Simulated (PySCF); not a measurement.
# C2H7AlO: NMR shifts at several levels of theory, part 2 of 2

PySCF 2.14.0. Atoms count from 0.

### Step 9. Nuclear shieldings: wB97X-D/pcSseg-2

What the job is given:

```
{"job": {"kind": "nmr", "xc": "wB97X-D", "basis": "pcSseg-2", "pop": false}, "charge": 0, "multiplicity": 1}
C     -1.584919     0.205505     0.042633
C     -0.509530    -0.520932    -0.741690
O      0.760106    -0.158751    -0.337385
Al     2.234118     0.350874     0.274191
H     -1.503198     1.294120    -0.099273
H     -2.588150    -0.111525    -0.281725
H     -1.489133    -0.008142     1.118686
H     -0.643952    -1.614179    -0.629035
H     -0.630456    -0.302893    -1.819821
H      3.223258    -0.741494     0.858092
H      2.589136     1.895280     0.230533
```

Level: GIAO wB97X-D/pcSseg-2 NMR shielding, non-relativistic, gas phase.

What it wrote:

```text
coarse grid: 9224 points
cycle   1  E = -398.0093105693  dE =  1.801e-01  |g| = 7.835e-01  |ddm| = 2.113e+00
cycle   2  E = -397.9298824294  dE =  7.943e-02  |g| = 1.052e+00  |ddm| = 8.380e-01
cycle   3  E = -398.1210954962  dE = -1.912e-01  |g| = 6.051e-02  |ddm| = 5.064e-01
cycle   4  E = -398.1218747551  dE = -7.793e-04  |g| = 2.620e-02  |ddm| = 5.878e-02
cycle   5  E = -398.1220382303  dE = -1.635e-04  |g| = 4.516e-03  |ddm| = 2.236e-02
cycle   6  E = -398.1220448162  dE = -6.586e-06  |g| = 9.992e-04  |ddm| = 7.031e-03
final grid: 83120 points
cycle   7  E = -398.1253364518  dE = -1.689e-04  |g| = 4.490e-03  |ddm| = 3.869e-02
cycle   8  E = -398.1253390582  dE = -2.606e-06  |g| = 2.970e-03  |ddm| = 6.085e-03
cycle   9  E = -398.1253410239  dE = -1.966e-06  |g| = 4.258e-04  |ddm| = 1.959e-03
cycle  10  E = -398.1253410812  dE = -5.733e-08  |g| = 7.540e-05  |ddm| = 6.195e-04
cycle  11  E = -398.1253410827  dE = -1.532e-09  |g| = 4.459e-05  |ddm| = 1.280e-04
cycle  12  E = -398.1253410832  dE = -4.599e-10  |g| = 1.365e-05  |ddm| = 6.159e-05
converged SCF energy = -398.1253410832

GIAO shielding tensors (ppm)
atom      isotropic    diamagn.    paramagn.     s11        s22        s33       span
  0 C      160.196     241.649     -81.453    139.223    158.346    183.020     43.797
  1 C      120.534     235.031    -114.497     91.189    105.771    164.641     73.452
  2 O      236.945     397.576    -160.632    167.825    210.231    332.779    164.954
  3 Al     410.225     793.215    -382.990    346.705    391.547    492.424    145.719
  4 H       29.990      29.864       0.126     27.086     28.268     34.615      7.529
  5 H       30.297      28.375       1.922     26.828     27.459     36.605      9.778
  6 H       30.208      30.193       0.015     27.354     28.486     34.785      7.431
  7 H       27.244      28.671      -1.427     22.419     27.431     31.883      9.464
  8 H       27.315      28.402      -1.087     22.585     27.345     32.016      9.431
  9 H       26.888      28.442      -1.554     23.593     24.989     32.083      8.490
 10 H       26.851      28.638      -1.787     23.477     25.194     31.882      8.405
```

Wall time 40 s (1 thread of Arm Neoverse V1, shared host); peak memory 1.1 GiB.

Key values: δ C1 63.9, C0 24.2, O2 89.9, Al3 76.7, H9 4.49, H7 4.08 ppm (means over like atoms).

### Step 10. Nuclear shieldings: LC-wPBE/pcSseg-2

The job, as its differences from that of step 9:

```diff
@@ -1,2 +1,2 @@
-{"job": {"kind": "nmr", "xc": "wB97X-D", "basis": "pcSseg-2", "pop": false}, "charge": 0, "multiplicity": 1}
+{"job": {"kind": "nmr", "xc": "LC-wPBE", "basis": "pcSseg-2", "pop": false}, "charge": 0, "multiplicity": 1}
 C     -1.584919     0.205505     0.042633
```

Level: GIAO LC-wPBE/pcSseg-2 NMR shielding, non-relativistic, gas phase.

What it wrote:

```text
coarse grid: 9224 points
cycle   1  E = -397.8958950932  dE =  1.979e-01  |g| = 7.685e-01  |ddm| = 2.106e+00
cycle   2  E = -397.8634274403  dE =  3.247e-02  |g| = 9.270e-01  |ddm| = 7.356e-01
cycle   3  E = -398.0043105678  dE = -1.409e-01  |g| = 5.304e-02  |ddm| = 4.155e-01
cycle   4  E = -398.0050919834  dE = -7.814e-04  |g| = 2.332e-02  |ddm| = 6.261e-02
cycle   5  E = -398.0052288399  dE = -1.369e-04  |g| = 4.321e-03  |ddm| = 2.271e-02
cycle   6  E = -398.0052355131  dE = -6.673e-06  |g| = 1.053e-03  |ddm| = 7.183e-03
final grid: 83120 points
cycle   7  E = -398.0077304297  dE = -8.767e-05  |g| = 5.482e-03  |ddm| = 3.071e-02
cycle   8  E = -398.0077321601  dE = -1.730e-06  |g| = 3.860e-03  |ddm| = 4.001e-03
cycle   9  E = -398.0077343085  dE = -2.148e-06  |g| = 8.324e-04  |ddm| = 1.788e-03
cycle  10  E = -398.0077344038  dE = -9.539e-08  |g| = 2.481e-04  |ddm| = 4.304e-04
cycle  11  E = -398.0077344149  dE = -1.108e-08  |g| = 4.856e-05  |ddm| = 1.545e-04
cycle  12  E = -398.0077344155  dE = -5.793e-10  |g| = 9.550e-06  |ddm| = 4.566e-05
converged SCF energy = -398.0077344155

GIAO shielding tensors (ppm)
atom      isotropic    diamagn.    paramagn.     s11        s22        s33       span
  0 C      164.912     239.868     -74.957    144.445    163.411    186.879     42.434
  1 C      125.852     233.416    -107.564     96.438    110.572    170.547     74.109
  2 O      253.005     396.284    -143.280    187.771    228.777    342.466    154.695
  3 Al     403.862     793.108    -389.246    339.412    386.589    485.586    146.174
  4 H       29.957      29.718       0.239     26.857     28.155     34.861      8.004
  5 H       30.297      28.565       1.732     26.665     27.341     36.886     10.222
  6 H       30.165      29.992       0.172     27.109     28.371     35.014      7.905
  7 H       27.290      28.717      -1.427     22.387     27.416     32.067      9.680
  8 H       27.362      28.503      -1.141     22.570     27.319     32.199      9.629
  9 H       26.930      28.422      -1.492     23.659     25.030     32.102      8.443
 10 H       26.895      28.605      -1.711     23.550     25.235     31.899      8.349
```

Run time: 47 s. Hardware: 1 thread of Arm Neoverse V1, shared host; peak memory 0.93 GiB.

This run: δ C1 62.4, C0 23.4, O2 79.6, Al3 81.0, H9 4.40, H7 3.99 ppm (means over like atoms).

### Step 11. Shielding tensors: PBE0/6-31G

The job, as its differences from that of step 10:

```diff
@@ -1,2 +1,2 @@
-{"job": {"kind": "nmr", "xc": "LC-wPBE", "basis": "pcSseg-2", "pop": false}, "charge": 0, "multiplicity": 1}
+{"job": {"kind": "nmr", "xc": "PBE0", "basis": "6-31G", "pop": true}, "charge": 0, "multiplicity": 1}
 C     -1.584919     0.205505     0.042633
```

Level: GIAO PBE0/6-31G NMR shielding, non-relativistic, gas phase.

What it wrote:

```text
coarse grid: 9224 points
cycle   1  E = -397.6511627523  dE =  2.197e-01  |g| = 7.199e-01  |ddm| = 2.741e+00
cycle   2  E = -397.2644822638  dE =  3.867e-01  |g| = 1.505e+00  |ddm| = 1.808e+00
cycle   3  E = -397.7562622374  dE = -4.918e-01  |g| = 1.096e-01  |ddm| = 1.374e+00
cycle   4  E = -397.7586605012  dE = -2.398e-03  |g| = 5.733e-02  |ddm| = 1.605e-01
cycle   5  E = -397.7594957655  dE = -8.353e-04  |g| = 4.088e-03  |ddm| = 4.886e-02
cycle   6  E = -397.7595017175  dE = -5.952e-06  |g| = 1.145e-03  |ddm| = 6.933e-03
final grid: 83120 points
cycle   7  E = -397.7192400908  dE = -2.530e-06  |g| = 8.666e-03  |ddm| = 1.390e-02
cycle   8  E = -397.7192255087  dE =  1.458e-05  |g| = 1.236e-02  |ddm| = 1.525e-02
cycle   9  E = -397.7192559942  dE = -3.049e-05  |g| = 1.536e-03  |ddm| = 9.454e-03
cycle  10  E = -397.7192565631  dE = -5.689e-07  |g| = 5.802e-05  |ddm| = 1.481e-03
cycle  11  E = -397.7192565642  dE = -1.070e-09  |g| = 1.674e-05  |ddm| = 1.196e-04
cycle  12  E = -397.7192565642  dE = -8.299e-11  |g| = 5.878e-06  |ddm| = 2.758e-05
converged SCF energy = -397.7192565642

GIAO shielding tensors (ppm)
atom      isotropic    diamagn.    paramagn.     s11        s22        s33       span
  0 C      175.765     247.044     -71.280    154.953    174.552    197.788     42.835
  1 C      139.442     234.773     -95.331    110.208    127.003    181.114     70.905
  2 O      215.350     405.831    -190.481    130.275    147.721    368.056    237.781
  3 Al     461.372     794.236    -332.865    407.075    452.114    524.926    117.852
  4 H       30.909      29.336       1.574     27.763     29.265     35.700      7.937
  5 H       31.476      29.322       2.154     27.774     28.795     37.859     10.085
  6 H       31.205      29.404       1.801     28.060     29.576     35.979      7.919
  7 H       28.006      28.068      -0.062     22.867     28.078     33.072     10.205
  8 H       28.129      28.087       0.043     23.018     28.034     33.336     10.318
  9 H       26.887      28.570      -1.683     23.830     24.373     32.458      8.628
 10 H       26.861      28.619      -1.757     23.721     24.598     32.266      8.545
```

It took 3.8 s on 1 thread of Arm Neoverse V1, shared host; peak memory 0.5 GiB.

In short: δ C1 60.1, C0 23.8, O2 103.1, Al3 81.2, H9 5.74, H7 4.54 ppm (means over like atoms).

### Step 12. Nuclear shieldings: PBE0/STO-3G

The job, as its differences from that of step 11:

```diff
@@ -1,2 +1,2 @@
-{"job": {"kind": "nmr", "xc": "PBE0", "basis": "6-31G", "pop": true}, "charge": 0, "multiplicity": 1}
+{"job": {"kind": "nmr", "xc": "PBE0", "basis": "STO-3G", "pop": true}, "charge": 0, "multiplicity": 1}
 C     -1.584919     0.205505     0.042633
```

Method: GIAO PBE0/STO-3G NMR shielding, non-relativistic, gas phase.

What it wrote:

```text
coarse grid: 9224 points
cycle   1  E = -392.7865285357  dE =  9.358e-02  |g| = 5.924e-01  |ddm| = 3.789e+00
cycle   2  E = -392.4832030440  dE =  3.033e-01  |g| = 1.244e+00  |ddm| = 2.256e+00
cycle   3  E = -392.9129189159  dE = -4.297e-01  |g| = 6.057e-02  |ddm| = 1.499e+00
cycle   4  E = -392.9138708377  dE = -9.519e-04  |g| = 3.107e-02  |ddm| = 1.271e-01
cycle   5  E = -392.9141768975  dE = -3.061e-04  |g| = 1.548e-03  |ddm| = 4.217e-02
cycle   6  E = -392.9141779743  dE = -1.077e-06  |g| = 4.231e-04  |ddm| = 3.586e-03
final grid: 83120 points
cycle   7  E = -392.8839033289  dE = -3.655e-06  |g| = 4.829e-03  |ddm| = 1.348e-02
cycle   8  E = -392.8839024429  dE =  8.859e-07  |g| = 5.081e-03  |ddm| = 1.261e-02
cycle   9  E = -392.8839102304  dE = -7.787e-06  |g| = 4.695e-04  |ddm| = 6.916e-03
cycle  10  E = -392.8839103086  dE = -7.825e-08  |g| = 1.320e-05  |ddm| = 7.132e-04
cycle  11  E = -392.8839103087  dE = -6.901e-11  |g| = 5.151e-06  |ddm| = 3.341e-05
converged SCF energy = -392.8839103087

GIAO shielding tensors (ppm)
atom      isotropic    diamagn.    paramagn.     s11        s22        s33       span
  0 C      214.947     245.161     -30.214    208.110    209.057    227.675     19.565
  1 C      182.164     244.897     -62.733    157.019    169.623    219.850     62.832
  2 O      354.970     388.570     -33.599    178.853    347.152    538.906    360.052
  3 Al     437.571     782.277    -344.706    388.957    458.428    465.330     76.373
  4 H       31.718      30.869       0.849     27.229     29.301     38.624     11.395
  5 H       31.784      29.495       2.289     27.034     28.537     39.781     12.747
  6 H       31.987      31.129       0.857     27.218     29.470     39.271     12.053
  7 H       30.441      30.568      -0.127     25.856     28.626     36.841     10.985
  8 H       30.501      30.173       0.327     25.531     28.498     37.473     11.942
  9 H       30.006      31.089      -1.083     27.281     27.902     34.835      7.554
 10 H       30.028      31.408      -1.379     27.291     28.101     34.693      7.402
```

It took 2.1 s on 1 thread of Arm Neoverse V1, shared host; peak memory 0.5 GiB.

This run: δ C1 52.5, C0 19.7, O2 -13.3, Al3 37.5, H9 2.59, H7 2.13 ppm (means over like atoms).

### Step 13. Side by side: NMR shifts

Shifts (ppm), means over like atoms, with basis size and wall time:

```tsv
run	C1	C0	H9	H7	H4	O2	Al3	functions	time
PBE0/pcSseg-2	64.7	24.1	4.57	4.16	1.19	98.7	78.5	249	29 s
mPW1PW91/pcSseg-2	64.7	24.1	4.53	4.14	1.18	95.9	76.2	249	27 s
WP04/pcSseg-2	66.4	24.4	3.62	3.95	1.16	69.2	51.0	249	26 s
B97-2/pcSseg-2	64.6	24.2	4.42	4.16	1.19	92.6	72.2	249	29 s
BHandHLYP/pcSseg-2	62.6	24.5	4.35	3.98	1.21	82.1	72.8	249	28 s
CAM-B3LYP/pcSseg-2	64.4	24.6	4.50	4.14	1.24	98.8	81.7	249	39 s
wB97X-D/pcSseg-2	63.9	24.2	4.49	4.08	1.19	89.9	76.7	249	40 s
LC-wPBE/pcSseg-2	62.4	23.4	4.40	3.99	1.18	79.6	81.0	249	47 s
PBE0/6-31G	60.1	23.8	5.74	4.54	1.42	103.1	81.2	54	3.8 s
PBE0/STO-3G	52.5	19.7	2.59	2.13	0.78	-13.3	37.5	31	2.1 s
```

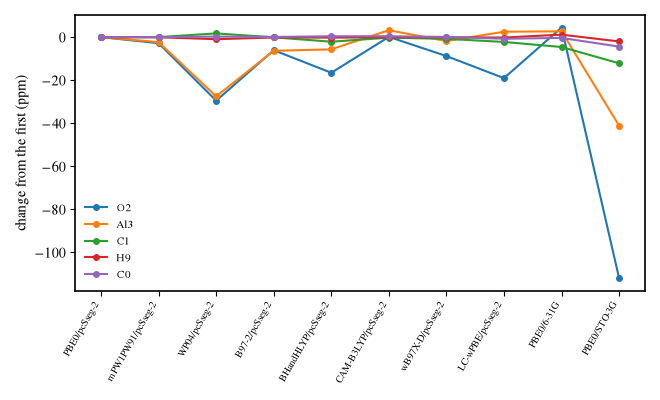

How five of the tabulated atoms move from run to run.

### Step 14. Summary of results

This closing draws on all 2 parts.

```
                                                              quantity                                             value
                                                           point group                                                C1
                                  rotational constants (main isotopes)                             19.73, 2.67, 2.49 GHz
                                13C shifts against TMS (PBE0/pcSseg-2)                                    64.7, 24.1 ppm
1H shifts against TMS (PBE0/pcSseg-2, means over atoms taken as alike)                              4.57, 4.16, 1.19 ppm
                                17O shifts against H2O (PBE0/pcSseg-2)                                          98.7 ppm
                             27Al shifts against AlH4- (PBE0/pcSseg-2)                                          78.5 ppm
                        range of the shift of O2 (minimal bases aside)                                 69.2 to 103.1 ppm
                                         property runs in this session  10, of which 0 failed and 1 gave unsound results
```

Single values in the summary come from the first sound run of each kind (PBE0/pcSseg-2), which need not be the best level. The start of the PBE0/def2-SVP relaxation was shaken at random by about 0.01 Å, so part of the energy gained, and of the first lengths quoted, undoes that. Over 4 steps the energy fell by 0.128 eV; of the close pairs, Al3–H10 changed most, 1.517 to 1.585 Å. No frequency check was run at this level, so the end point may be a saddle. At PBE0/pcSseg-2: The widest tensor belongs to O2: span 171 ppm, with a paramagnetic part of -168 ppm. Leaving out the minimal-basis runs, which are unusable for shieldings: In ppm, O2 moves most: its shift spreads over 34.0 ppm, from 69.2 (WP04/pcSseg-2) to 103.1 (PBE0/6-31G).
